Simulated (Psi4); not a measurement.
# C5H8OS (SMILES O=C1CCSCC1): MP2/6-31G(d) (spherical functions)

What is the vertical singlet–triplet gap of C5H8OS at MP2/6-31G* (spherical functions)? 

The results are computed with Psi4 1.11.

5 further runs of the same task are left out: 2 that didn't finish, 3 set aside as unsound or not needed. Runs told in other sessions of the task aren't counted.

### Step 1. The structure to begin with

The species is C5H8OS (15 atoms), meant as a singlet with charge 0. SMILES: `O=C1CCSCC1`. The shape is that of a PBE0-D4/def2-TZVP optimisation. This is one conformer, not always the lowest.

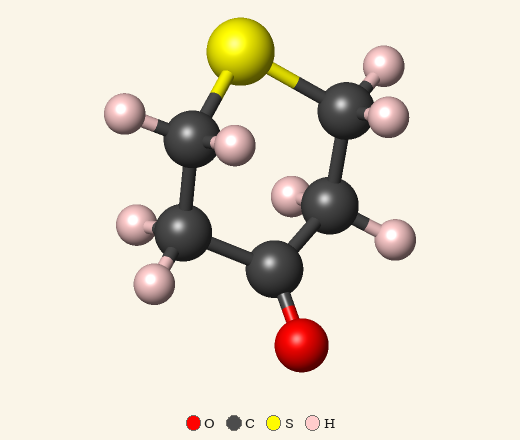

The structure, seen from a chosen angle (oxygen red, carbon dark grey, sulfur yellow, hydrogen pink).

### Step 2. The energy at MP2/6-31G(d) (spherical functions)

job.inp

```
memory 2.2 GB

molecule {
  0 1
  O     -0.037620    -1.744930    -1.667910
  C      0.003830    -1.073350    -0.667010
  C     -1.249860    -0.699290     0.088550
  C     -1.372560     0.803280     0.322580
  S      0.019010     1.480310     1.243270
  C      1.318290     0.938540     0.120390
  C      1.312530    -0.570500    -0.103980
  H     -1.223830    -1.206190     1.059550
  H     -2.104610    -1.075940    -0.477540
  H     -2.264810     1.026220     0.910330
  H     -1.467860     1.333790    -0.629470
  H      2.261460     1.253730     0.570230
  H      1.217240     1.468760    -0.831230
  H      1.482190    -1.070170     0.856220
  H      2.106600    -0.864270    -0.793960
  units angstrom
  symmetry c1
}

set {
  reference rhf
  puream true
  e_convergence 1e-09
  d_convergence 1e-08
  scf_type pk
  num_frozen_docc 11
  mp2_type conv
}

energy('mp2/6-31G*')
print_variables()
```

Started as:

```bash
$ psi4 -n 1 job.inp job.out
```

job.out:

```text
[...]
  Running in c1 symmetry.
[...]
  Nuclear repulsion =  373.607238409784600
[...]
  Multiplicity = 1
[...]
  Nalpha       = 31
  Nbeta        = 31
[...]
    Number of basis functions: 118
[...]
   @RHF iter   1:  -666.21894992521584   -5.02281e-01   4.31463e-03 ADIIS/DIIS
[...]
   @RHF iter  12:  -666.37338595956737   -1.31877e-11   7.80294e-09 DIIS
[...]
    Orbital Energies [Eh]
    ---------------------
    Doubly Occupied:
       1A    -91.936309     2A    -20.557526     3A    -11.333409
       4A    -11.269934     5A    -11.269915     6A    -11.242946
       7A    -11.242913     8A     -8.952835     9A     -6.634897
      10A     -6.633639    11A     -6.631507    12A     -1.395176
      13A     -1.135080    14A     -1.049307    15A     -0.999997
      16A     -0.878924    17A     -0.823667    18A     -0.736160
      19A     -0.661986    20A     -0.659528    21A     -0.629793
      22A     -0.603333    23A     -0.595082    24A     -0.570572
      25A     -0.563535    26A     -0.528794    27A     -0.490830
      28A     -0.483199    29A     -0.438769    30A     -0.406468
      31A     -0.349767
[...]
  @RHF Final Energy:  -666.37338595956737
   => Energetics <=
    Nuclear Repulsion Energy =            373.6072384097845998
    One-Electron Energy =               -1656.5496541596735369
    Two-Electron Energy =                 616.5690297903214514
    Total Energy =                       -666.3733859595673721
[...]
 Multipole Moments:
 ------------------------------------------------------------------------------------
     Multipole            Electronic (a.u.)      Nuclear  (a.u.)        Total (a.u.)
 ------------------------------------------------------------------------------------
 L = 1.  Multiply by 2.5417464519 to convert [e a0] to [Debye]
 Dipole X            :          0.0205105           -0.0040343            0.0164763
 Dipole Y            :          0.3691733           -0.0062044            0.3629689
 Dipole Z            :          0.5201074           -0.0579655            0.4621419
 Magnitude           :                                                    0.5878716
[...]
	SCS-MP2 Total Energy (a.u.)        :  -667.28370649098918
	SOS-MP2 Total Energy (a.u.)        :  -667.20408636381933
	SCSN-MP2 Total Energy (a.u.)       :  -666.79378023102402
[...]
	SOS-PI-MP2 Total Energy (a.u.)     :  -667.34253643119462
[...]
	MP2 Total Energy (a.u.)            :  -667.30449667795335
[...]
```

Run time: 21 s. Hardware: 1 thread of AMD EPYC 7B13 (Zen 3), shared host; peak memory 1 GiB.

### Step 3. The triplet at the same level

job.py

```python
import psi4

psi4.set_memory('2200 MB')
psi4.set_num_threads(1)
psi4.set_output_file('output.dat', False)

m = psi4.geometry("""
0 3
O
C 1 1.206043
C 2 1.510805 1 121.6271
C 3 1.525628 2 112.78673 1 -126.76609
S 4 1.800696 3 112.74183 2 -58.66252
C 5 1.800695 4 97.21828 3 56.98019
C 2 1.510813 1 121.62692 3 179.70927
H 3 1.095658 2 107.99566 1 113.01894
H 3 1.092209 8 108.56485 2 116.56345
H 4 1.09145 3 110.45837 9 61.7248
H 4 1.094039 10 107.35891 3 120.61246
H 6 1.091453 7 110.45756 2 177.34637
H 6 1.094041 12 107.35883 7 -120.61228
H 7 1.095645 2 107.99548 1 -113.01943
H 7 1.092209 14 108.56558 2 -116.56409
symmetry c1
""")

psi4.set_options({
    'basis': '6-31G*',
    'reference': 'uhf',
    'puream': True,
    'e_convergence': 1e-09,
    'd_convergence': 1e-08,
    'scf_type': 'pk',
    'num_frozen_docc': 11,
    'mp2_type': 'conv',
    'maxiter': 100,
})

e, wfn = psi4.energy('mp2', molecule=m, return_wfn=True)
print(f'total energy {e:.8f} hartree = {e * 27.211386:.5f} eV')
```

Started as:

```bash
$ python job.py
```

output.dat:

```text
[...]
  Running in c1 symmetry.
[...]
  Nuclear repulsion =  373.607247327835978
[...]
  Multiplicity = 3
[...]
  Nalpha       = 32
  Nbeta        = 30
[...]
    Number of basis functions: 118
[...]
   @UHF iter   1:  -665.89370462232648   -1.77035e-01   5.44896e-03 DIIS/ADIIS
[...]
   @UHF iter  18:  -666.26009043112049   -6.02540e-12   4.53090e-09 DIIS
[...]
   @S^2 Observed:                2.016507067E+00
[...]
    Orbital Energies [Eh]
    ---------------------
    Alpha Occupied:
       1A    -91.926103     2A    -20.657261     3A    -11.257782
       4A    -11.257765     5A    -11.252842     6A    -11.246408
       7A    -11.246347     8A     -8.942562     9A     -6.624592
      10A     -6.623311    11A     -6.621278    12A     -1.510689
      13A     -1.129254    14A     -1.041059    15A     -1.002600
      16A     -0.876593    17A     -0.832776    18A     -0.768699
      19A     -0.726782    20A     -0.707076    21A     -0.674798
      22A     -0.619396    23A     -0.619198    24A     -0.584019
      25A     -0.562638    26A     -0.550180    27A     -0.529187
      28A     -0.502182    29A     -0.444549    30A     -0.431887
      31A     -0.341911    32A     -0.259217
[...]
  @UHF Final Energy:  -666.26009043112049
   => Energetics <=
    Nuclear Repulsion Energy =            373.6072473278359780
    One-Electron Energy =               -1656.5233803181249641
    Two-Electron Energy =                 616.6560425591685544
    Total Energy =                       -666.2600904311204886
  UHF NO Occupations:
  HONO-2 :   30  A 1.9973384
  HONO-1 :   31  A 1.0000000
  HONO-0 :   32  A 1.0000000
  LUNO+0 :   33  A 0.0026616
  LUNO+1 :   34  A 0.0022327
[...]
 Multipole Moments:
 ------------------------------------------------------------------------------------
     Multipole            Electronic (a.u.)      Nuclear  (a.u.)        Total (a.u.)
 ------------------------------------------------------------------------------------
 L = 1.  Multiply by 2.5417464519 to convert [e a0] to [Debye]
 Dipole X            :          0.0091408           -0.0272388           -0.0180980
 Dipole Y            :         -0.0000291            0.0000771            0.0000480
 Dipole Z            :         -0.1396829           -0.0516986           -0.1913815
 Magnitude           :                                                    0.1922353
[...]
	SCS-MP2 Total Energy (a.u.)        :  -667.12001170730730
	SOS-MP2 Total Energy (a.u.)        :  -667.04479162279199
	SCSN-MP2 Total Energy (a.u.)       :  -666.65725247736145
[...]
	SOS-PI-MP2 Total Energy (a.u.)     :  -667.17557515473732
[...]
	MP2 Total Energy (a.u.)            :  -667.13966834439282
[...]
```

The script printed:

```text
total energy -667.13966834 hartree = -18153.79503 eV
```

It took 25 s on 1 thread of AMD EPYC 7B13 (Zen 3), shared host; peak memory 1 GiB.

### Step 4. Summary of results

At MP2/6-31G* (spherical functions), 11 core orbitals frozen:

| quantity | value |
| --- | --- |
| singlet: total energy | -667.30450 Eh |
| singlet: HOMO energy (Hartree–Fock orbitals) | -9.52 eV |
| singlet: LUMO energy (Hartree–Fock orbitals) | 4.01 eV |
| singlet: HOMO–LUMO gap (Hartree–Fock orbitals) | 13.53 eV |
| singlet: correlation energy (11 core orbitals frozen) | -931.1 mEh |
| triplet: total energy | -667.13967 Eh |
| triplet: HOMO energy (Hartree–Fock orbitals) (highest over α and β) | -7.05 eV |
| triplet: LUMO energy (Hartree–Fock orbitals) (lowest over α and β) | 2.11 eV |
| triplet: correlation energy (11 core orbitals frozen) | -879.6 mEh |
| triplet: ⟨S²⟩ of the reference determinant | 2.017 |
| vertical energy of the triplet above the singlet | 4.485 eV |

In words: At this shape the triplet lies 4.49 eV (433 kJ/mol) above the singlet.
